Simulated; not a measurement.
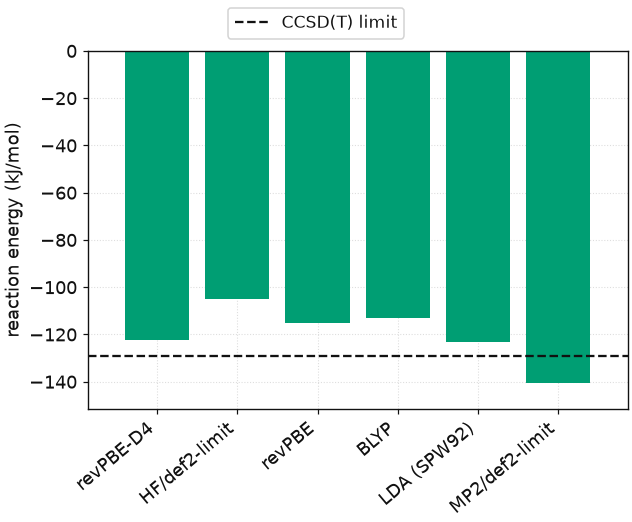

Electronic reaction energy of B₂SiH₅F (FBB[SiH3]) + CH₄Se (C[SeH]) → CH₇BSeSi (C[Se]B[SiH3]) + BH₂F (BF) (SMILES in brackets) at several levels (functionals in def2-TZVPP unless a basis is named), isolated molecules at PBE0-D4 triple-zeta geometries, minima by their frequencies, no zero-point or thermal terms. The line is frozen-core CCSD(T) at the basis limit (MP2 extrapolated from triple and quadruple zeta, plus CCSD(T) less MP2 in a smaller set). No dispersion term is added to revPBE and BLYP.

**What range do the values span, the line included?**

From −140.4 kJ/mol (MP2/def2-limit) to −104.9 kJ/mol (HF/def2-limit).

**What do zero-point energy and temperature add?**

Zero-point change 5.0 kJ/mol; at 298.15 K and 1 bar the CCSD(T) limit plus thermal terms gives an enthalpy of reaction of −123.9 and a free energy of −118.7 kJ/mol (harmonic PBE0-D4 modes, ideal gas).

Note: no scalar relativity up to krypton; outer-core shells are correlated without core-valence functions, which makes the correlated values less sure; one conformer of each flexible molecule.
